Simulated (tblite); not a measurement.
**Frequency calculation of C3H3F5O (charge +1)**

- system: C3H3F5O, charge +1, multiplicity 2, SMILES [OH+]CC(F)(F)C(F)(F)F
- method: GFN2-xTB harmonic vibrations, gas phase (tblite 0.8.0)

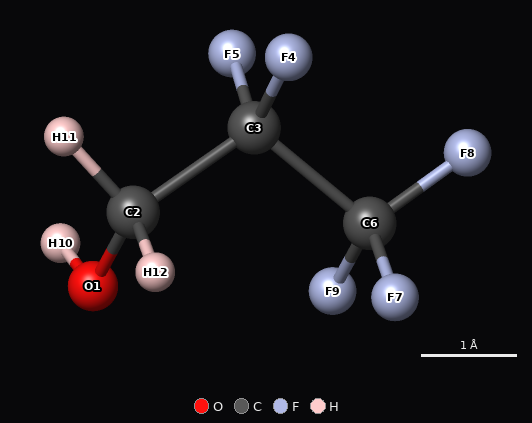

**Figure 1.** The structure (ball-and-stick view, seen at a tilt; atoms are numbered from 1 in the order of the input). Bond lengths as drawn: C–C 1.59 to 1.63 Å, C–F 1.31 to 1.32 Å, C–H 1.10 to 1.12 Å, C–O 1.34 Å and H–O 0.98 Å.

**The input**
```
{"job": {"kind": "ir", "xc": "GFN2-xTB", "basis": "xTB"}, "charge": 1, "multiplicity": 2}
O     -1.778229    -0.103387    -0.537249
C     -0.921459     0.791393    -0.029162
C      0.612769     0.402758    -0.197717
F      1.401935     1.320705     0.316384
F      0.923611     0.224361    -1.473257
C      0.855796    -1.010629     0.571779
F      0.571056    -0.865846     1.842558
F      2.111201    -1.332014     0.402291
F      0.064228    -1.907017     0.022576
H     -1.760122    -0.236528    -1.507478
H     -0.938122     1.775270    -0.558731
H     -1.137965     0.933610     1.041139
```

The first line tells a small driver script what to run in tblite; the rest is the geometry in Å.

Command:
```bash
OMP_NUM_THREADS=1 python <driver script> task.json out
```

**Output**
```
mode    cm-1     km/mol
  1      46.3      0.07
  2      75.5      8.15
  3     151.2      6.76
  4     173.9      3.02
  5     230.8      0.16
  6     288.4      4.94
  7     311.5      7.73
  8     339.3     15.20
  9     366.0     53.88
 10     414.7     10.18
 11     471.6     15.30
 12     516.4      7.27
 13     571.9     20.89
 14     575.5     47.01
 15     698.4     53.67
 16     760.6     17.47
 17     927.5     20.65
 18    1006.4    299.81
 19    1073.2     82.46
 20    1133.8     87.93
 21    1156.5     52.67
 22    1173.7    112.80
 23    1180.8    249.86
 24    1195.0    107.46
 25    1210.6    370.31
 26    1244.4     14.69
 27    1348.5     37.71
 28    2690.7    155.35
 29    2920.9     37.07
 30    3284.9    258.08
ZPE 164.720  H(298)-E 191.690  G(298)-E 73.738 kJ/mol  S 395.61 J/(mol K)
```

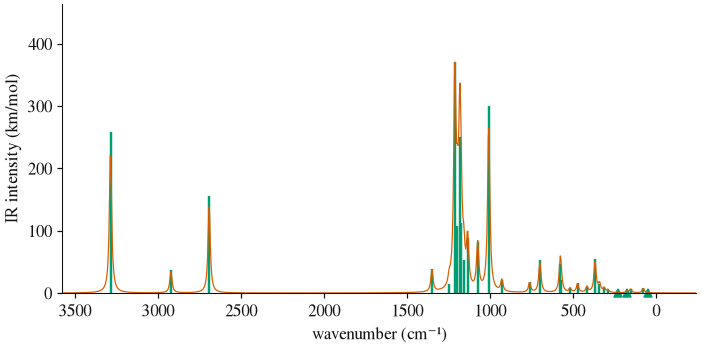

**Figure 2.** Harmonic infrared spectrum, unscaled: sticks (degenerate modes added up, dark ones marked on the axis) with a Lorentzian envelope of 16 cm⁻¹ full width, scaled to the tallest stick. 30 modes from 46 to 3285 cm⁻¹, none imaginary. The strongest line is at 1211 cm⁻¹ (370 km/mol).

**Results in brief**

| quantity | value |
| --- | --- |
| outcome | converged |
| total energy | −954.7309 eV |
| zero-point energy | 39.3690 kcal/mol |
| hardware | 1 CPU thread, shared host |
| peak memory | 0.34 GiB |

Run time: the GFN2-xTB harmonic vibrations run behind this (12 atoms in its input) took 0.39 s (wall time) on one thread of AMD EPYC 7B13. The machine was shared with other jobs.
